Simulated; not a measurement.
Geometry relaxation of CH7Al

System: CH7Al.
Method: RKS PBE/def2-SVP.

The input holds or restrains some coordinates. It belongs to a series of runs on one base structure; here: pulled along the bonds that form and break, towards end B. Figures and captions count atoms from 1; the log counts them from 0 in places.

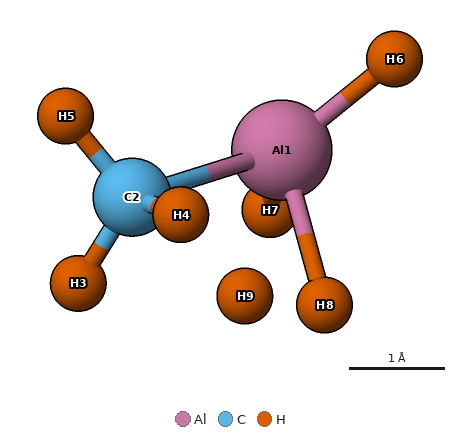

*The structure as given in the input (ball-and-stick view, seen at a tilt; atoms are numbered from 1 in the order of the input). Sticks mark near contacts.*

Bond lengths as drawn: Al–C 2.32 Å, Al–H 1.56 to 1.86 Å and C–H 1.11 Å.

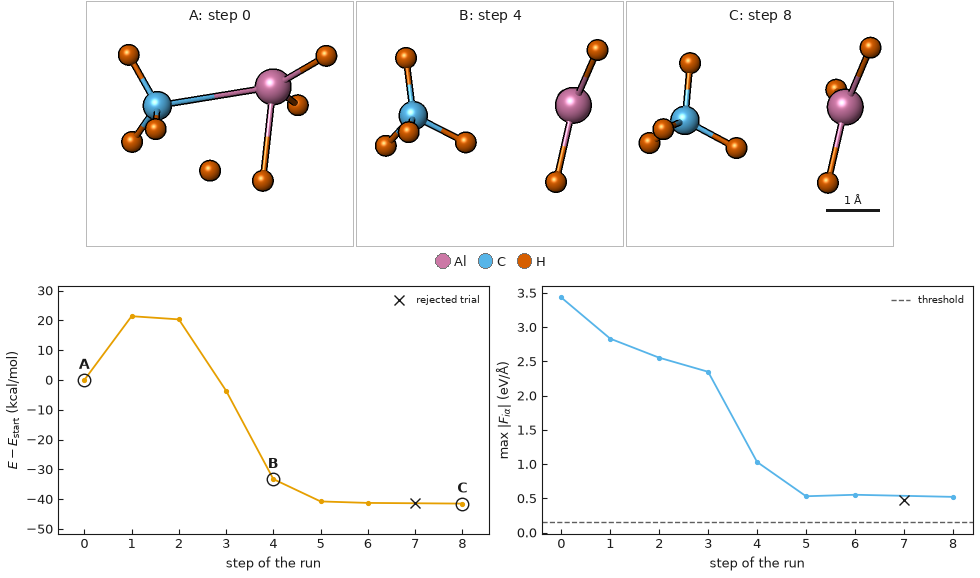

*Frames of the restrained relaxation (ball-and-stick view, seen at a tilt) above the curves, on which the letters mark them (the first geometry is step 0 here and step 1 in the log).*

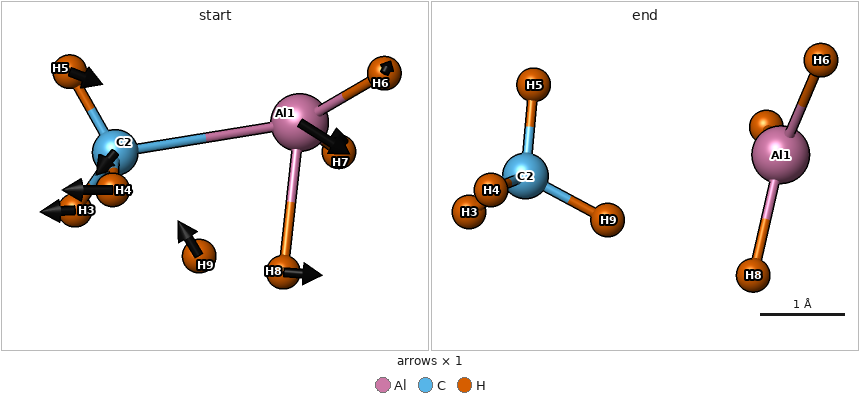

*Before (left) and after (right) the restrained relaxation, at one scale (ball-and-stick view, seen at a tilt). The black arrows give the displacements, at true length.*

The energy falls by 41.5 kcal/mol in 8 geometry steps. Largest force component: 3.4 eV/Å at the start, 0.52 eV/Å at the end. The line search rejected the trial step at point 7 (counted from 0) and went back. The atom that moves furthest after the best rigid fit is Al1 (0.72 Å). Largest moves by element: Al 0.72 Å, H 0.63 Å, C 0.38 Å. Among the contacts that change: Al1–C2 2.320 → 3.165 Å, C2–H9 1.596 → 1.117 Å, Al1–H8 1.860 → 1.572 Å, Al1–H6 1.560 → 1.601 Å. New bonds form: C2–H9 (1.60 → 1.12 Å). Among the angles that change: H7–Al1–H8 92.7° → 119.6°, H6–Al1–H8 105.6° → 119.8°. (Atoms are counted from 1 in the order of the input.)

These pictures come from the run below.

The input
```yaml
crystal:
  periodic: [false, false, false]
  atoms:
    - { symbol: Al, position_ang: [0.0, 0.0, 0.0] }
    - { symbol: C, position_ang: [0.0, 0.0, 2.32] }
    - { symbol: H, position_ang: [-0.9996, -0.3092, 2.6905] }
    - { symbol: H, position_ang: [0.7676, -0.7111, 2.6905] }
    - { symbol: H, position_ang: [0.232, 1.0203, 2.6905] }
    - { symbol: H, position_ang: [1.351, 0.0, -0.78] }
    - { symbol: H, position_ang: [-1.351, 0.0, -0.78] }
    - { symbol: H, position_ang: [-0.2382, -1.749, 0.5865] }
    - { symbol: H, position_ang: [-0.19, -1.3947, 1.5677] }
basis:
  gaussian: { orbitals: def2-SVP }
hamiltonian:
  xc: pbe
relax:
  f_tol: 0.15
  max_steps: 25
  restrain:
    - { distance: [0, 7], at: 1.56, k: 30.0 }
    - { distance: [8, 1], at: 1.11, k: 30.0 }
    - { distance: [0, 1], at: 3.17, k: 30.0 }
    - { distance: [8, 7], at: 1.86, k: 30.0 }
```

Launch command:
```bash
dft run input.yaml --threads 2 --pin off --max-ram 3072MiB --backend cpu --events-out ev --progress --plain --runs-dir out
```

The program's output
```
The last accepted step is kept in [file] (removed where the run ends without a failure and the disk answers)
Engine: dft, x86_64-unknown-linux-gnu
Functional definition: PBE
  parameter kappa = 0.804
  parameter beta = 0.06672455060314922
  exchange = pbe_x(kappa = kappa, mu = beta*pi^2/3)
  correlation = pbe_c(beta = beta)
757 factors; their error is unknown
mean field evaluation 1: about -7728.7555 eV, gradient 5.4e1 eV
mean field evaluation 2: about -7709.6746 eV, gradient 8.4e1 eV
mean field evaluation 4: about -7736.4244 eV, gradient 4.2e0 eV
mean field evaluation 8: about -7736.5119 eV, gradient 4.0e-2 eV
mean field evaluation 16: about -7736.4829 eV, gradient 7.8e-6 eV
mean field -7736.48289927 eV, -284.3105025718 hartree, gradient 7.8e-6 eV, S^2 0.000000; 0 other end points of the search recorded, 0 dependent functions left out
the calculation of the forces begins
reference -7736.48293738 eV, -284.3105039722 hartree; 13, 13 occupied and 54, 54 virtual orbitals, 757 factors
relax step   1: F+E_penalty+E_count = -7736.48289927 eV  Δ(F+E_penalty+E_count) = +0.000e0 eV  max|allowed force component| = 3.434e0 eV/Å  E_restraint = 25.71085873 eV  max|allowed force component, restraints' pulls added| = 2.643e1 eV/Å  Δτ_max = 0.0000 Å  (24 SCF iters, accepted)
  distance Al 0 - H 7 = 1.8600 Å
  distance H 8 - C 1 = 1.5960 Å
  distance Al 0 - C 1 = 2.3200 Å
  distance H 8 - H 7 = 1.0443 Å
these checks for a lower state are left out or cut short: starts, cluster_reference, orbital_swaps, neighbouring_geometries, increment
757 factors; their error is unknown
mean field -7735.55562019 eV, -284.2764256940 hartree, gradient 1.3e-5 eV, S^2 0.000000; 0 other end points of the search recorded, 0 dependent functions left out
the calculation of the forces begins
reference -7735.55565894 eV, -284.2764271183 hartree; 13, 13 occupied and 54, 54 virtual orbitals, 757 factors
relax step   2: F+E_penalty+E_count = -7735.55562019 eV  Δ(F+E_penalty+E_count) = +9.273e-1 eV  max|allowed force component| = 2.832e0 eV/Å  E_restraint = 11.84488791 eV  max|allowed force component, restraints' pulls added| = 1.624e1 eV/Å  Δτ_max = 0.1908 Å  (32 SCF iters, accepted)
  distance Al 0 - H 7 = 1.7802 Å
  distance H 8 - C 1 = 1.4269 Å
  distance Al 0 - C 1 = 2.5522 Å
  distance H 8 - H 7 = 1.3510 Å
these checks for a lower state are left out or cut short: starts, cluster_reference, orbital_swaps, neighbouring_geometries, increment
757 factors; their error is unknown
mean field evaluation 32: about -7735.6018 eV, gradient 1.1e-5 eV
mean field -7735.60179049 eV, -284.2781224213 hartree, gradient 1.1e-5 eV, S^2 0.000000; 0 other end points of the search recorded, 0 dependent functions left out
the calculation of the forces begins
reference -7735.60182954 eV, -284.2781238563 hartree; 13, 13 occupied and 54, 54 virtual orbitals, 757 factors
relax step   3: F+E_penalty+E_count = -7735.60179049 eV  Δ(F+E_penalty+E_count) = -4.617e-2 eV  max|allowed force component| = 2.554e0 eV/Å  E_restraint = 3.23479720 eV  max|allowed force component, restraints' pulls added| = 8.407e0 eV/Å  Δτ_max = 0.1949 Å  (30 SCF iters, accepted)
  distance Al 0 - H 7 = 1.6744 Å
  distance H 8 - C 1 = 1.2503 Å
  distance Al 0 - C 1 = 2.8001 Å
  distance H 8 - H 7 = 1.6455 Å
these checks for a lower state are left out or cut short: starts, cluster_reference, orbital_swaps, neighbouring_geometries, increment
757 factors; their error is unknown
mean field -7736.63997089 eV, -284.3162748472 hartree, gradient 2.5e-5 eV, S^2 0.000000; 0 other end points of the search recorded, 0 dependent functions left out
the calculation of the forces begins
reference -7736.64001000 eV, -284.3162762846 hartree; 13, 13 occupied and 54, 54 virtual orbitals, 757 factors
relax step   4: F+E_penalty+E_count = -7736.63997089 eV  Δ(F+E_penalty+E_count) = -1.038e0 eV  max|allowed force component| = 2.349e0 eV/Å  E_restraint = 0.31931525 eV  max|allowed force component, restraints' pulls added| = 3.066e0 eV/Å  Δτ_max = 0.1946 Å  (30 SCF iters, accepted)
  distance Al 0 - H 7 = 1.5832 Å
  distance H 8 - C 1 = 1.1414 Å
  distance Al 0 - C 1 = 3.0336 Å
  distance H 8 - H 7 = 1.8259 Å
these checks for a lower state are left out or cut short: starts, cluster_reference, orbital_swaps, neighbouring_geometries, increment
757 factors; their error is unknown
mean field -7737.92632228 eV, -284.3635473889 hartree, gradient 1.8e-5 eV, S^2 0.000000; 0 other end points of the search recorded, 0 dependent functions left out
the calculation of the forces begins
reference -7737.92636244 eV, -284.3635488648 hartree; 13, 13 occupied and 54, 54 virtual orbitals, 757 factors
relax step   5: F+E_penalty+E_count = -7737.92632228 eV  Δ(F+E_penalty+E_count) = -1.286e0 eV  max|allowed force component| = 1.031e0 eV/Å  E_restraint = 0.02310863 eV  max|allowed force component, restraints' pulls added| = 1.235e0 eV/Å  Δτ_max = 0.1950 Å  (24 SCF iters, accepted)
  distance Al 0 - H 7 = 1.5679 Å
  distance H 8 - C 1 = 1.1302 Å
  distance Al 0 - C 1 = 3.1503 Å
  distance H 8 - H 7 = 1.8861 Å
these checks for a lower state are left out or cut short: starts, cluster_reference, orbital_swaps, neighbouring_geometries, increment
757 factors; their error is unknown
mean field -7738.25126937 eV, -284.3754889742 hartree, gradient 2.3e-5 eV, S^2 0.000000; 0 other end points of the search recorded, 0 dependent functions left out
the calculation of the forces begins
reference -7738.25131013 eV, -284.3754904720 hartree; 13, 13 occupied and 54, 54 virtual orbitals, 757 factors
relax step   6: F+E_penalty+E_count = -7738.25126937 eV  Δ(F+E_penalty+E_count) = -3.249e-1 eV  max|allowed force component| = 5.309e-1 eV/Å  E_restraint = 0.00648089 eV  max|allowed force component, restraints' pulls added| = 2.812e-1 eV/Å  Δτ_max = 0.1894 Å  (23 SCF iters, accepted)
  distance Al 0 - H 7 = 1.5710 Å
  distance H 8 - C 1 = 1.1170 Å
  distance Al 0 - C 1 = 3.1603 Å
  distance H 8 - H 7 = 1.8730 Å
these checks for a lower state are left out or cut short: starts, cluster_reference, orbital_swaps, neighbouring_geometries, increment
757 factors; their error is unknown
mean field -7738.27297504 eV, -284.3762866428 hartree, gradient 1.5e-5 eV, S^2 0.000000; 0 other end points of the search recorded, 0 dependent functions left out
the calculation of the forces begins
reference -7738.27301565 eV, -284.3762881352 hartree; 13, 13 occupied and 54, 54 virtual orbitals, 757 factors
relax step   7: F+E_penalty+E_count = -7738.27297504 eV  Δ(F+E_penalty+E_count) = -2.171e-2 eV  max|allowed force component| = 5.526e-1 eV/Å  E_restraint = 0.00662193 eV  max|allowed force component, restraints' pulls added| = 2.537e-1 eV/Å  Δτ_max = 0.1581 Å  (24 SCF iters, accepted)
  distance Al 0 - H 7 = 1.5713 Å
  distance H 8 - C 1 = 1.1172 Å
  distance Al 0 - C 1 = 3.1687 Å
  distance H 8 - H 7 = 1.8761 Å
these checks for a lower state are left out or cut short: starts, cluster_reference, orbital_swaps, neighbouring_geometries, increment
757 factors; their error is unknown
mean field evaluation 64: about -7738.3097 eV, gradient 6.8e-2 eV
mean field -7738.27996099 eV, -284.3765433720 hartree, gradient 1.4e-5 eV, S^2 0.000000; 0 other end points of the search recorded, 0 dependent functions left out
the calculation of the forces begins
reference -7738.28000177 eV, -284.3765448706 hartree; 13, 13 occupied and 54, 54 virtual orbitals, 757 factors
relax step   8: F+E_penalty+E_count = -7738.27996099 eV  Δ(F+E_penalty+E_count) = -6.986e-3 eV  max|allowed force component| = 4.825e-1 eV/Å  E_restraint = 0.01534961 eV  max|allowed force component, restraints' pulls added| = 4.219e-1 eV/Å  Δτ_max = 0.1694 Å  (24 SCF iters, rejected (line search))
  distance Al 0 - H 7 = 1.5727 Å
  distance H 8 - C 1 = 1.1275 Å
  distance Al 0 - C 1 = 3.1675 Å
  distance H 8 - H 7 = 1.8834 Å
these checks for a lower state are left out or cut short: starts, cluster_reference, orbital_swaps, neighbouring_geometries, increment
757 factors; their error is unknown
mean field -7738.28287662 eV, -284.3766505193 hartree, gradient 7.9e-6 eV, S^2 0.000000; 0 other end points of the search recorded, 0 dependent functions left out
the calculation of the forces begins
reference -7738.28291729 eV, -284.3766520140 hartree; 13, 13 occupied and 54, 54 virtual orbitals, 757 factors
relax step   9: F+E_penalty+E_count = -7738.28287662 eV  Δ(F+E_penalty+E_count) = -9.902e-3 eV  max|allowed force component| = 5.218e-1 eV/Å  E_restraint = 0.00613697 eV  max|allowed force component, restraints' pulls added| = 5.247e-2 eV/Å  Δτ_max = 0.0847 Å  (24 SCF iters, accepted)
  distance Al 0 - H 7 = 1.5715 Å
  distance H 8 - C 1 = 1.1171 Å
  distance Al 0 - C 1 = 3.1646 Å
  distance H 8 - H 7 = 1.8740 Å
757 factors; their error is unknown
mean field -7738.28287662 eV, -284.3766505193 hartree, gradient 7.9e-6 eV, S^2 0.000000; 1 other end points of the search recorded, 0 dependent functions left out
the calculation of the forces begins
reference -7738.28291729 eV, -284.3766520140 hartree; 13, 13 occupied and 54, 54 virtual orbitals, 757 factors
Total energy: -7738.28291729 eV, -284.3766520140 hartree
Atom 0 at    -0.059033    -0.469068    -0.536796 Å, force     0.013303     0.349190     0.010881 eV/Å
Atom 1 at    -0.039153    -0.250789     2.620210 Å, force     0.017188     0.090198    -0.000062 eV/Å
Atom 2 at    -1.022459    -0.274058     3.125848 Å, force     0.010452     0.002850    -0.006736 eV/Å
Atom 3 at     0.751017    -0.613562     3.304914 Å, force    -0.016067     0.012265    -0.019619 eV/Å
Atom 4 at     0.194041     0.790959     2.321178 Å, force    -0.008001    -0.034269    -0.007830 eV/Å
Atom 5 at     1.365936     0.170116    -0.890844 Å, force    -0.005624    -0.004869    -0.006794 eV/Å
Atom 6 at    -1.411140     0.337548    -0.832516 Å, force     0.011812    -0.008896    -0.006877 eV/Å
Atom 7 at    -0.132408    -1.890826     0.128729 Å, force    -0.028444    -0.521846    -0.211793 eV/Å
Atom 8 at    -0.075001    -0.944019     1.744975 Å, force     0.005381     0.115376     0.248830 eV/Å
Dipole moment:     0.000368    -0.015389     0.109071 e Å
```

Trajectory as extended XYZ (Å, eV, eV/Å), 9 frames, from step=1 to step=9
```
9
Properties=species:S:1:pos:R:3:forces:R:3 step=1 energy=-7736.48290
Al    0.0000    0.0000    0.0000   -0.1612  -0.7066   2.4664
C     0.0000    0.0000    2.3200   -0.0724   0.7329  -1.2968
H    -0.9996   -0.3092    2.6905   -0.0420   0.1963   0.2076
H     0.7676   -0.7111    2.6905    0.2029   0.2149   0.3135
H     0.2320    1.0203    2.6905    0.0148  -0.1002   0.2031
H     1.3510    0.0000   -0.7800    0.5649   0.0245  -0.0158
H    -1.3510    0.0000   -0.7800   -0.5565   0.2147  -0.0463
H    -0.2382   -1.7490    0.5865   -0.0168  -0.4693   1.6022
H    -0.1900   -1.3947    1.5677    0.0664  -0.1072  -3.4338
9
Properties=species:S:1:pos:R:3:forces:R:3 step=2 energy=-7735.55562
Al   -0.0083   -0.0693   -0.1252   -0.1104  -1.7313   2.6288
C    -0.0070   -0.0461    2.4269   -0.2580   0.3829  -2.1601
H    -1.0135   -0.3143    2.7025   -0.8624  -0.0803   1.2134
H     0.7800   -0.7220    2.7043    0.9849  -0.4773   1.4923
H     0.2313    1.0158    2.6950   -0.0042  -0.4641  -0.4049
H     1.3630   -0.0005   -0.7859    1.0377   0.2701  -0.1835
H    -1.3649    0.0015   -0.7873   -1.2196   0.5653  -0.3543
H    -0.2365   -1.7401    0.4454    0.1418  -0.1908   0.6003
H    -0.1722   -1.2686    1.7099    0.2901   1.7254  -2.8323
9
Properties=species:S:1:pos:R:3:forces:R:3 step=3 energy=-7735.60179
Al   -0.0173   -0.1719   -0.2595    0.0046  -2.2597   1.7887
C    -0.0173   -0.0956    2.5395   -0.1105   0.2502  -2.0740
H    -1.0357   -0.3203    2.7368   -1.4061  -0.2473   2.0630
H     0.8012   -0.7371    2.7448    1.3791  -0.8073   2.4411
H     0.2305    1.0038    2.6794   -0.1103  -0.9801  -1.1013
H     1.3857    0.0084   -0.7903    1.2034   0.6166  -0.2402
H    -1.3933    0.0172   -0.7966   -1.5502   1.0209  -0.5179
H    -0.2307   -1.7339    0.3048    0.2598  -0.1476  -0.1309
H    -0.1513   -1.1143    1.8270    0.3302   2.5543  -2.2283
9
Properties=species:S:1:pos:R:3:forces:R:3 step=4 energy=-7736.63997
Al   -0.0235   -0.3059   -0.4005   -0.0485  -1.2432   0.7512
C    -0.0242   -0.1299    2.6280    0.0834   0.0399  -1.3928
H    -1.0690   -0.3265    2.8292   -0.5703  -0.1004   2.0475
H     0.8331   -0.7552    2.8514    0.4946  -0.2264   2.3486
H     0.2264    0.9734    2.6289   -0.1585  -0.9824  -0.9525
H     1.4269    0.0427   -0.7970    0.6256   0.5751  -0.1525
H    -1.4459    0.0701   -0.8144   -0.8169   0.9512  -0.3502
H    -0.2175   -1.7539    0.2094    0.2077  -0.6625  -0.0195
H    -0.1344   -0.9585    1.8508    0.1829   1.6486  -2.2798
9
Properties=species:S:1:pos:R:3:forces:R:3 step=5 energy=-7737.92632
Al   -0.0381   -0.4367   -0.5043   -0.0660  -0.0593   0.2142
C    -0.0272   -0.1548    2.6333   -0.0260  -0.9330  -0.6422
H    -1.0618   -0.3278    3.0052    0.5105   0.0987   0.8284
H     0.8247   -0.7486    3.0462   -0.5250   0.4238   0.8894
H     0.2179    0.9302    2.5711   -0.0751  -0.4273  -0.4135
H     1.4437    0.0974   -0.8003   -0.1404   0.1674  -0.0522
H    -1.4763    0.1673   -0.8354    0.0852   0.3719  -0.1331
H    -0.1934   -1.8539    0.1482    0.1111  -0.6734  -0.0696
H    -0.1178   -0.8167    1.7217    0.1258   1.0313  -0.6215
9
Properties=species:S:1:pos:R:3:forces:R:3 step=6 energy=-7738.25127
Al   -0.0623   -0.4932   -0.5192    0.0543   0.1526  -0.1375
C    -0.0356   -0.2166    2.6288   -0.0029   0.0643  -0.0607
H    -1.0180   -0.3242    3.1149   -0.0987  -0.0461   0.0854
H     0.7526   -0.7127    3.2176    0.0530  -0.0939   0.0832
H     0.2088    0.8503    2.5283    0.0418   0.2210  -0.0816
H     1.3477    0.1286   -0.9062    0.1497   0.0682   0.0020
H    -1.4010    0.2659   -0.8963   -0.1886   0.1179  -0.0112
H    -0.1357   -1.9010    0.1742   -0.0227  -0.5309  -0.1615
H    -0.0848   -0.7408    1.6437    0.0142   0.0470   0.2818
9
Properties=species:S:1:pos:R:3:forces:R:3 step=7 energy=-7738.27297
Al   -0.0624   -0.4988   -0.5497   -0.0159   0.4482   0.1438
C    -0.0352   -0.2351    2.6079    0.0416   0.1545   0.0307
H    -1.0276   -0.2879    3.0901   -0.0401   0.0003   0.0036
H     0.7366   -0.6394    3.2909   -0.0099   0.0064  -0.0569
H     0.2026    0.8218    2.3729   -0.0055  -0.0649  -0.0126
H     1.3619    0.1583   -0.8662    0.0044  -0.0218  -0.0709
H    -1.4162    0.3288   -0.7865    0.0327  -0.0460  -0.0659
H    -0.1317   -1.9131    0.1316   -0.0313  -0.5526  -0.2388
H    -0.0561   -0.8784    1.6948    0.0240   0.0760   0.2671
9
Properties=species:S:1:pos:R:3:forces:R:3 step=8 energy=-7738.27996 accepted=F
Al   -0.0541   -0.4446   -0.5323   -0.0197   0.3357  -0.1029
C    -0.0420   -0.2631    2.6300    0.0535  -0.0769  -0.0375
H    -1.0205   -0.2574    3.1560    0.1152   0.0504  -0.1349
H     0.7510   -0.5889    3.3427   -0.1357   0.1204  -0.2386
H     0.1905    0.7643    2.2581   -0.0519  -0.2492   0.1222
H     1.3721    0.1807   -0.9248   -0.0550  -0.0018   0.0461
H    -1.4146    0.3555   -0.8505    0.0985  -0.0440   0.0533
H    -0.1212   -1.8759    0.1160   -0.0327  -0.4796  -0.1903
H    -0.0893   -1.0143    1.7905    0.0278   0.3450   0.4825
9
Properties=species:S:1:pos:R:3:forces:R:3 step=9 energy=-7738.28288
Al   -0.0590   -0.4691   -0.5368    0.0133   0.3492   0.0109
C    -0.0392   -0.2508    2.6202    0.0172   0.0902  -0.0001
H    -1.0225   -0.2741    3.1258    0.0105   0.0029  -0.0067
H     0.7510   -0.6136    3.3049   -0.0161   0.0123  -0.0196
H     0.1940    0.7910    2.3212   -0.0080  -0.0343  -0.0078
H     1.3659    0.1701   -0.8908   -0.0056  -0.0049  -0.0068
H    -1.4111    0.3375   -0.8325    0.0118  -0.0089  -0.0069
H    -0.1324   -1.8908    0.1287   -0.0284  -0.5218  -0.2118
H    -0.0750   -0.9440    1.7450    0.0054   0.1154   0.2488
```

Summary

- outcome: converged under the restraints of the input
- total energy: −7738.2829 eV
- mean-field energy: −7738.2829 eV
- largest force (length of the vector) at the end, held atoms and coordinates included: 0.564 eV/Å
- hardware: 2 threads of AMD EPYC (Zen 5), 32 GiB of memory available, shared host
- wall time: 3.2 s (CPU time 5.9 s)
- peak memory: 0.14 GiB
